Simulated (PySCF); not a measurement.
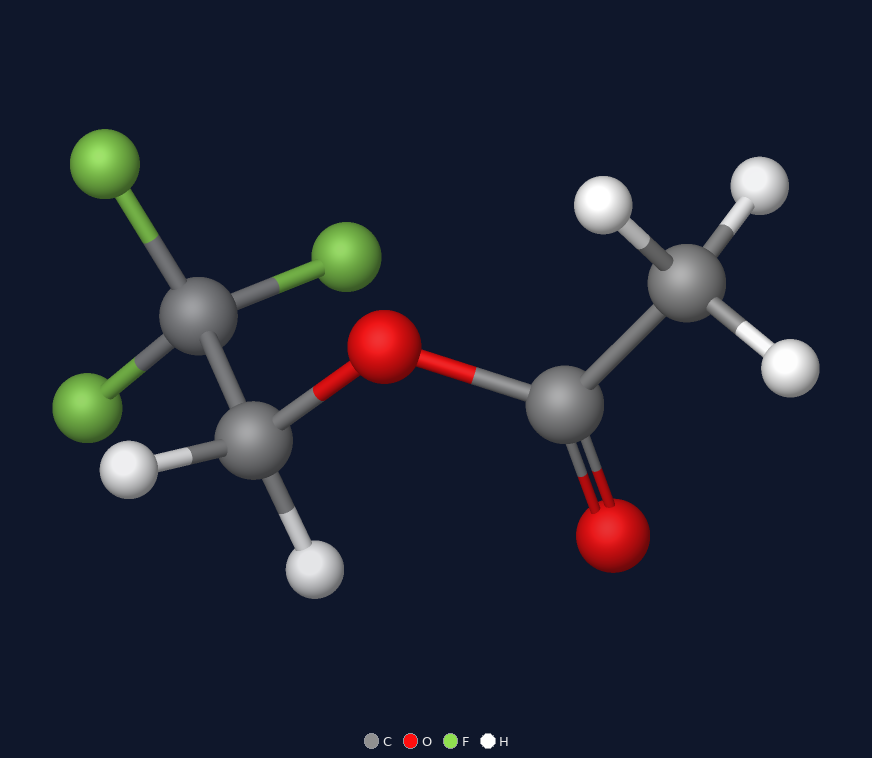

The computed structure is the end point of a GFN2-xTB optimisation. No frequency run is at hand to confirm it as a minimum. Method: ωB97X-D/def2-SVPD, gas phase (PySCF 2.14.0). Excitations: vertical, linear response.

What does the calculation give?

The species is C₄H₅F₃O₂ (`CC(=O)OCC(F)(F)F`).
- dipole moment: 2.55 D
- HOMO energy (Kohn–Sham orbital): −10.62 eV
- LUMO energy (Kohn–Sham orbital): 1.58 eV
- HOMO–LUMO gap: 12.21 eV
- mean static polarisability: 58.1 bohr³
- lowest vertical singlet excitation: 6.06 eV
- its oscillator strength: 0.001
- brightest of the 8 lowest singlets: 9.99 eV
- its oscillator strength: 0.12

Time and hardware: the TDDFT wB97X-D/def2-SVPD run behind this (14 atoms in its input) took 93 s of wall time on one thread (processor not recorded).
